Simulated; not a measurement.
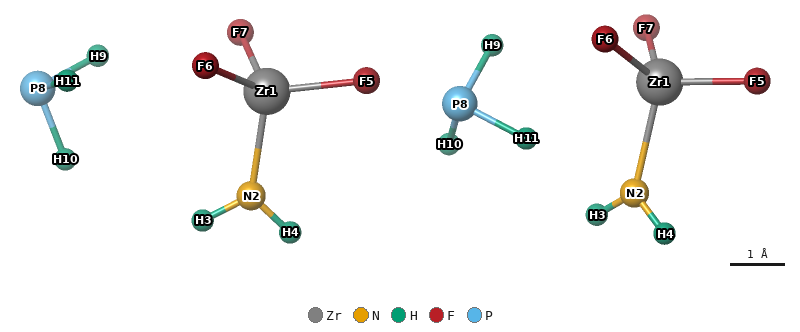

Two geometries of ZrPNH₅F₃, drawn at one scale. One is the start of a relaxation, the other its converged end. Style: ball-and-stick. Shown at a tilt.

Theory: RKS B3LYP/def2-SVP. (no spin polarisation; force threshold 0.03 eV/Å; at most 50 steps)

### Which one is relaxed?

The left one is the relaxed one. The run was meant to prepare an end point of a later path (reaction) calculation, from a guessed geometry; whether the relaxed structure still is that end point isn't judged here. The energy falls by 0.261 eV in 33 accepted moves (34 points after the start). The largest force component goes from 1.8 to 0.018 eV/Å. The line search rejected the trial step at point 19 of the run, counted from 0. The largest move after the best rigid fit is that of H11, 1.61 Å. Largest moves by element: H 1.61 Å, P 0.76 Å, F 0.52 Å, N 0.32 Å, Zr 0.24 Å. Some distances before and after: Zr1–H11 2.709 → 3.748 Å, Zr1–N2 2.146 → 2.026 Å, Zr1–F7 1.911 → 1.922 Å, Zr1–F5 1.907 → 1.912 Å. Bond angles that change, for instance: F5–Zr1–F6 106.7° → 113.9°, N2–Zr1–F6 112.6° → 109.0°, Zr1–N2–H4 123.0° → 125.9°. Among other motions, groups turn about Zr1–N2 by about 35°.

Timing: the B3LYP/def2-SVP relaxation behind this (11 atoms in its input) took 76 s of wall time on 4 threads of Intel Xeon Platinum 8488C (Sapphire Rapids), with a peak memory of 0.36 GiB. Launch command: `dft run input.yaml --threads 4 --pin off --max-ram 5120MiB --backend cpu --events-out ev --progress --plain --runs-dir out`. The host was shared with other jobs. The program was a development build.
